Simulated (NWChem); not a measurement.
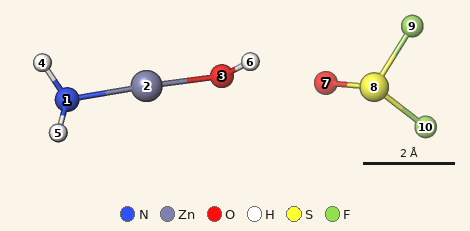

Fig. 1: The structure (ball-and-stick view, seen at a tilt; atoms are numbered from 1 in the order of the input). Sticks mark near contacts. Bond lengths as drawn: F–S 1.59 Å, H–N 1.01 Å, H–O 0.96 Å, N–Zn 1.81 Å, O–S 1.42 Å and O–Zn 1.77 Å.

## Run report: ZnNH₃SO₂F₂, single-point calculation

- system: ZnNH₃SO₂F₂
- method: PBE/pcseg-1, RKS, dispersion D2 (NWChem 7.3.0)

The program's output:
```
Northwest Computational Chemistry Package (NWChem) 7.3.0
             --------------------------------------------------------

           Job information
           ---------------

    nwchem branch   = 7.3.0
    use scalapack   = T
    input           = f2h3no2szn.nw
    prefix          = f2h3no2szn.
    data base       = ./f2h3no2szn.db
    status          = startup
    nproc           =        1

           Memory information
           ------------------

    heap     =     72089594 doubles =      550.0 Mbytes
    stack    =     72089599 doubles =      550.0 Mbytes
    global   =    144179200 doubles =     1100.0 Mbytes (distinct from heap & stack)
    total    =    288358393 doubles =     2200.0 Mbytes
    verify   = yes
    hardfail = no

           Directory information
           ---------------------

  0 permanent = .
  0 scratch   = .

                                NWChem Input Module
                                -------------------

                                    F2H3NO2SZn
                                    ----------

 Scaling coordinates for geometry "geometry" by  1.889725989
 (inverse scale =  0.529177249)

                             Geometry "geometry" -> ""
                             -------------------------

 Output coordinates in angstroms (scale by  1.889725989 to convert to a.u.)

  No.       Tag          Charge          X              Y              Z
 ---- ---------------- ---------- -------------- -------------- --------------
    1 N                    7.0000    -1.02628000     0.10030000    -1.00598000
    2 Zn                  30.0000     0.32022000    -0.22660000     0.15812000
    3 O                    8.0000     1.67472000    -0.75500000     1.16982000
    4 H                    1.0000    -0.91708000     0.91510000    -1.59398000
    5 H                    1.0000    -1.95718000     0.12650000    -0.61288000
    6 H                    1.0000     1.90562000    -0.16030000     1.88492000
    7 O                    8.0000     3.46702000    -2.10918000     2.50682000
    8 S                   16.0000     3.52421000    -1.64702000     3.84716000
    9 F                    9.0000     4.95026000    -0.97301000     4.03008000
   10 F                    9.0000     3.91010000    -2.90245000     4.73959000

      Atomic Mass
      -----------

      N                 14.003070
      Zn                63.929100
      O                 15.994910
      H                  1.007825
      S                 31.972070
      F                 18.998400

 Effective nuclear repulsion energy (a.u.)     579.5509818805

            Nuclear Dipole moment (a.u.)
            ----------------------------
        X                 Y               Z
 ---------------- ---------------- ----------------
   337.7290318846  -168.8649694765   316.1029887740

            XYZ format geometry
            -------------------
    10
 geometry
 N                    -1.02628000     0.10030000    -1.00598000
 Zn                    0.32022000    -0.22660000     0.15812000
 O                     1.67472000    -0.75500000     1.16982000
 H                    -0.91708000     0.91510000    -1.59398000
 H                    -1.95718000     0.12650000    -0.61288000
 H                     1.90562000    -0.16030000     1.88492000
 O                     3.46702000    -2.10918000     2.50682000
 S                     3.52421000    -1.64702000     3.84716000
 F                     4.95026000    -0.97301000     4.03008000
 F                     3.91010000    -2.90245000     4.73959000

 ==============================================================================
                                internuclear distances
 ------------------------------------------------------------------------------
       center one      |      center two      | atomic units |  angstroms
 ------------------------------------------------------------------------------
    2 Zn               |   1 N                |     3.41986  |     1.80971
    3 O                |   2 Zn               |     3.34722  |     1.77127
    4 H                |   1 N                |     1.91000  |     1.01073
    5 H                |   1 N                |     1.91020  |     1.01084
    6 H                |   3 O                |     1.81094  |     0.95831
    8 S                |   7 O                |     2.68140  |     1.41893
    9 F                |   8 S                |     3.00066  |     1.58788
   10 F                |   8 S                |     3.00071  |     1.58791
 ------------------------------------------------------------------------------
                         number of included internuclear distances:          8
 ==============================================================================

 ==============================================================================
                                 internuclear angles
 ------------------------------------------------------------------------------
        center 1       |       center 2       |       center 3       |  degrees
 ------------------------------------------------------------------------------
    2 Zn               |   1 N                |   4 H                |   116.07
    2 Zn               |   1 N                |   5 H                |   116.09
    4 H                |   1 N                |   5 H                |   107.75
    1 N                |   2 Zn               |   3 O                |   172.00
    2 Zn               |   3 O                |   6 H                |   115.17
    7 O                |   8 S                |   9 F                |   106.46
    7 O                |   8 S                |  10 F                |   106.45
    9 F                |   8 S                |  10 F                |    93.02
 ------------------------------------------------------------------------------
                            number of included internuclear angles:          8
 ==============================================================================

                      Basis "ao basis" -> "" (spherical)
                      -----
  [basis functions not shown]

 Summary of "ao basis" -> "" (spherical)
 ------------------------------------------------------------------------------
       Tag                 Description            Shells   Functions and Types
 ---------------- ------------------------------  ------  ---------------------
 N                          pcseg-1                  6       14   3s2p1d
 Zn                         pcseg-1                 11       31   5s3p2d1f
 O                          pcseg-1                  6       14   3s2p1d
 H                          pcseg-1                  3        5   2s1p
 S                          pcseg-1                  8       18   4s3p1d
 F                          pcseg-1                  6       14   3s2p1d

  pbe96 is a nonlocal functional; adding pw91lda local functional.

                                 NWChem DFT Module
                                 -----------------

                                    F2H3NO2SZn

  Caching 1-el integrals
   Time after variat. SCF:      0.9

     ---------------------------------------------
      Total Density - Mulliken Population Analysis
     ---------------------------------------------

    Atom       Charge   Shell Charges
 -----------   ------   -------------------------------------------------------
    1 N    7     8.05   2.00  0.87  0.68  2.64  1.84  0.01
    2 Zn  30    28.79   2.00  2.00  2.00  0.42  0.19  6.00  5.99  0.19  8.97  1.03  0.00
    3 O    8     9.06   2.00  0.93  0.87  3.23  2.03  0.00
    4 H    1     0.73   0.62  0.07  0.04
    5 H    1     0.73   0.62  0.07  0.04
    6 H    1     0.64   0.55  0.04  0.05
    7 O    8     8.82   2.00  0.95  0.88  3.13  1.83  0.02
    8 S   16    14.21   2.00  2.00  1.11  0.60  5.99  1.91  0.28  0.32
    9 F    9     9.49   2.00  0.96  0.97  3.52  2.03  0.01
   10 F    9     9.49   2.00  0.96  0.97  3.52  2.03  0.01
   Time prior to 1st pass:      0.9

           Memory utilization after 1st SCF pass:
           Heap Space remaining (MW):       35.10            35102762
          Stack Space remaining (MW):       72.09            72088652

   convergence    iter        energy       DeltaE   RMS-Dens  Diis-err    time
 ---------------- ----- ----------------- --------- --------- ---------  ------
 d= 0,ls=0.0,diis     1  -2582.8119092664 -3.16D+03  3.68D-02  2.79D+00     3.4
 d= 0,ls=0.0,diis     2  -2579.1322687214  3.68D+00  3.22D-02  2.37D+01     5.8
 d= 0,ls=0.0,diis     3  -2582.9229254154 -3.79D+00  6.69D-03  1.98D+00     8.1
 d= 0,ls=0.0,diis     4  -2583.1109166828 -1.88D-01  2.82D-03  1.26D-01    10.4
 d= 0,ls=0.0,diis     5  -2583.1185133137 -7.60D-03  1.42D-03  6.77D-02    12.7
  Resetting Diis
 d= 0,ls=0.0,diis     6  -2583.1237894018 -5.28D-03  7.01D-04  1.82D-02    15.2
 d= 0,ls=0.0,diis     7  -2583.1253914987 -1.60D-03  7.62D-04  2.48D-03    17.7
 d= 0,ls=0.0,diis     8  -2583.1236252933  1.77D-03  6.06D-04  2.09D-02    20.3
 d= 0,ls=0.0,diis     9  -2583.1255930481 -1.97D-03  8.06D-05  3.15D-04    22.8
 d= 0,ls=0.0,diis    10  -2583.1256235318 -3.05D-05  1.54D-05  9.15D-06    25.3
 d= 0,ls=0.0,diis    11  -2583.1256243847 -8.53D-07  4.59D-06  1.15D-06    27.8
 d= 0,ls=0.0,diis    12  -2583.1256244951 -1.10D-07  6.81D-07  5.91D-09    30.3
 d= 0,ls=0.0,diis    13  -2583.1256244955 -4.56D-10  2.23D-07  2.91D-09    32.8

         Total DFT energy =    -2583.125624495526
      One electron energy =    -4748.717902520036
           Coulomb energy =     1728.240185379041
    Exchange-Corr. energy =     -142.195326968726
 Nuclear repulsion energy =      579.550981880497

    Dispersion correction =       -0.003562266301

 Numeric. integr. density =       90.000008781582

     Total iterative time =     31.9s

     ---------------------------------------------
      Total Density - Mulliken Population Analysis
     ---------------------------------------------

    Atom       Charge   Shell Charges
 -----------   ------   -------------------------------------------------------
    1 N    7     7.59   1.99  0.82  0.67  2.46  1.64  0.01
    2 Zn  30    29.35   2.00  2.00  2.00  0.72  0.14  6.00  6.00  0.52  8.84  1.14  0.00
    3 O    8     8.58   1.99  0.90  0.89  2.91  1.88  0.01
    4 H    1     0.84   0.73  0.07  0.04
    5 H    1     0.84   0.73  0.07  0.04
    6 H    1     0.79   0.70  0.04  0.06
    7 O    8     8.30   2.00  0.94  0.90  2.88  1.55  0.03
    8 S   16    15.18   2.00  1.99  1.32  0.48  5.98  2.60  0.28  0.54
    9 F    9     9.26   2.00  0.96  0.98  3.41  1.91  0.01
   10 F    9     9.26   2.00  0.96  0.98  3.41  1.91  0.01

     -------------------------------------------
      Total Density - Lowdin Population Analysis
     -------------------------------------------

    Atom       Charge   Shell Charges
 -----------   ------   -------------------------------------------------------
    1 N    7     7.45   1.99  0.69  0.55  2.29  1.91  0.03
    2 Zn  30    29.44   2.00  2.00  1.92  0.59  0.25  5.99  5.87  0.76  8.65  1.41  0.00
    3 O    8     8.41   1.99  0.83  0.72  2.77  2.07  0.02
    4 H    1     0.90   0.62  0.19  0.10
    5 H    1     0.90   0.62  0.19  0.10
    6 H    1     0.90   0.58  0.17  0.15
    7 O    8     8.36   1.99  0.90  0.78  2.79  1.85  0.05
    8 S   16    15.16   2.00  1.95  0.94  0.64  5.88  2.29  0.76  0.70
    9 F    9     9.24   1.99  0.96  0.88  3.30  2.09  0.02
   10 F    9     9.24   1.99  0.96  0.87  3.30  2.09  0.02

 Task  times  cpu:       32.8s     wall:       32.8s
 Total times  cpu:       32.8s     wall:       32.8s
```

This output came from the following input.

The input:
```
start f2h3no2szn
title "F2H3NO2SZn"
memory 2200 mb

geometry units angstrom noautosym nocenter noautoz
  N       -1.026280       0.100300      -1.005980
  Zn       0.320220      -0.226600       0.158120
  O        1.674720      -0.755000       1.169820
  H       -0.917080       0.915100      -1.593980
  H       -1.957180       0.126500      -0.612880
  H        1.905620      -0.160300       1.884920
  O        3.467020      -2.109180       2.506820
  S        3.524210      -1.647020       3.847160
  F        4.950260      -0.973010       4.030080
  F        3.910100      -2.902450       4.739590
end

basis spherical bse
  N library pcseg-1
  Zn library pcseg-1
  O library pcseg-1
  H library pcseg-1
  S library pcseg-1
  F library pcseg-1
end

dft
  xc xpbe96 cpbe96
  disp vdw 2
  grid fine
  convergence energy 1e-08
  iterations 100
  mulliken
  print low
end

task dft
```

Launch command:
```bash
nwchem f2h3no2szn.nw > f2h3no2szn.out
```

Key numbers:

| quantity | value |
| --- | --- |
| outcome | converged |
| total energy | −2583.125624 hartree |
| dispersion energy | −0.003562 hartree |
| hardware | 1 thread of Intel Xeon (Granite Rapids), 16 GiB of memory available, shared host |
| wall time | 34 s |
| peak memory | 0.13 GiB |
